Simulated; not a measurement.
## Electronic structure of CH4InN···H2 in real space

The calculation's input:

```
crystal:
  periodic: [false, false, false]
  atoms:
    - {symbol: In, position_ang: [-0.103483, 0.816174, -0.023365]}
    - {symbol: H, position_ang: [-1.148952, -1.831642, -1.334101]}
    - {symbol: N, position_ang: [-1.397104, 1.413674, -1.271662]}
    - {symbol: H, position_ang: [-1.442306, -1.181565, -1.570137]}
    - {symbol: C, position_ang: [1.223517, -0.266232, 1.210421]}
    - {symbol: H, position_ang: [-1.493672, 2.430598, -1.274161]}
    - {symbol: H, position_ang: [2.228742, 0.147781, 1.131918]}
    - {symbol: H, position_ang: [0.893586, -0.221661, 2.248186]}
    - {symbol: H, position_ang: [1.239570, -1.307125, 0.882900]}
basis:
  gaussian: {orbitals: def2-TZVPP}
hamiltonian: {xc: pbe0, dispersion: d4}
output: {orbitals: {seedname: orbitals}}
```

Run with:

```sh
dft run in.yaml --threads 4 --pin off --events-out ev --progress --plain --max-ram 9574MiB
```

The product side of a reaction path; geometry: PBE0-D4/def2-TZVP; core potentials replace the inner electrons of In.

The calculation used RKS PBE0-D4/def2-TZVPP.

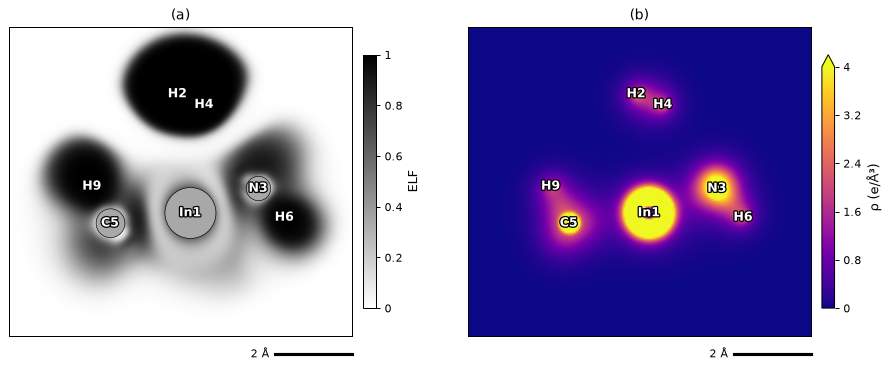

Figure 1. (a) electron localisation function; (b) electron density on the plane of atoms In1, N3 and H6. Grey discs cover the atomic cores in the ELF map.

### Describe what can be read from this map.

Atoms in the plane: In, H, N and C.
In1···H4 (2.86 Å): the density falls to about 0.06 e/Å³ on the way; the ELF dips to about 0.05 between them.
In–N (1.89 Å): the density is about 1.1 e/Å³ at the midpoint; the ELF peaks at about 0.75 in the valence shell of N, 0.6 Å from its nucleus, and drops to about 0.20 between the two atoms.
C–In (2.11 Å): ρ at the midpoint is about 0.75 e/Å³; the ELF peaks at about 0.90 in the valence shell of C, 0.7 Å from its nucleus, and drops to about 0.20 between the two atoms.
H–H (0.75 Å): ρ at the midpoint is about 1.8 e/Å³; the ELF peaks at about 1 between the atoms.
N–H (1.02 Å): ρ at the midpoint is about 2.8 e/Å³; the ELF climbs to about 1 towards the hydrogen, as it does in any bond to H; a covalent bond by its length.
The ELF also peaks beside N3, away from the bonds: lone-pair regions.

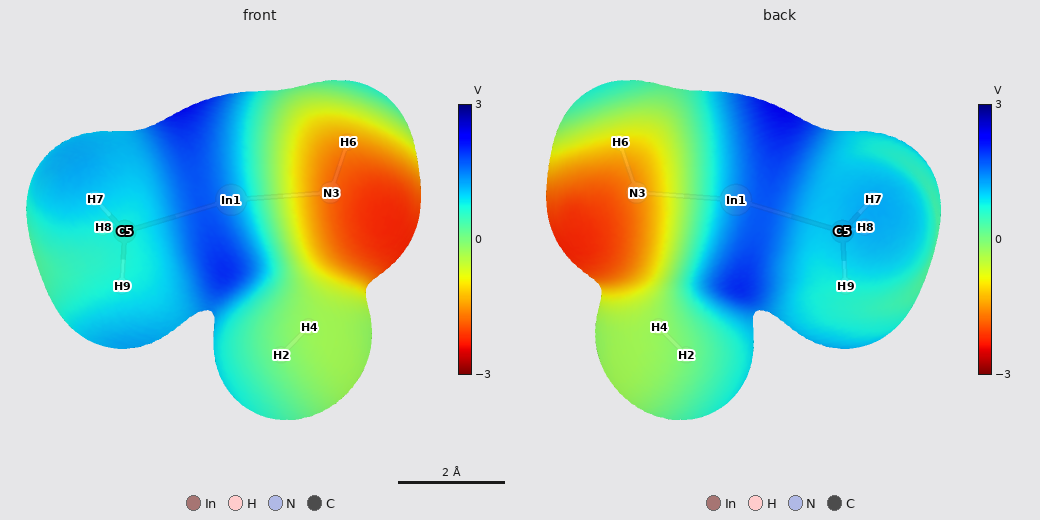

Figure 2. The molecular electrostatic potential painted on the density surface at 0.002 e/bohr³, seen from the front and from behind; the colour scale runs from red (negative) to blue (positive).

### Where is the surface potential most negative and most positive?

The most negative region (about −2.2 V) lies over N3, the most positive (about +2.2 V) over In1. N3 is a likely acceptor of a hydrogen bond.

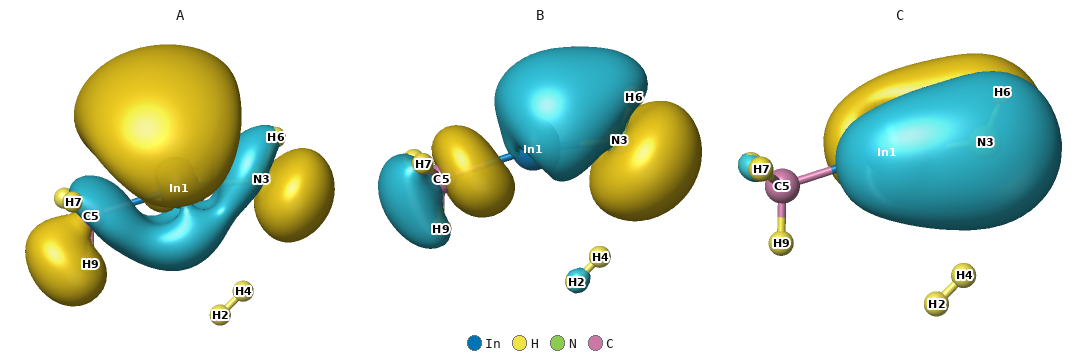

Figure 3. Three frontier orbitals at ±0.06 Å⁻³ᐟ² (yellow and cyan are the two phases), in no order.

### Which picture is the HOMO−1, the HOMO and the LUMO?

B is the HOMO−1 (−6.78 eV). Its weight (Hirshfeld) is mainly on N3 (about 60 %), In1 (about 20 %) and C5 (about 10 %). C is the HOMO (−5.85 eV). Its weight (Hirshfeld) is mainly on N3 (about 70 %) and In1 (about 25 %). A is the LUMO (−1.21 eV). It lies mainly on In1 (about 65 %), N3 (about 15 %) and C5 (about 10 %).

### What is the HOMO–LUMO gap?

4.64 eV between the orbital energies.

Cost: the PBE0-D4/def2-TZVPP run behind this (9 atoms in its input) took 1.8 s on 4 threads of Arm Neoverse V1. The host was shared, so the time is rough. The program was a development build.
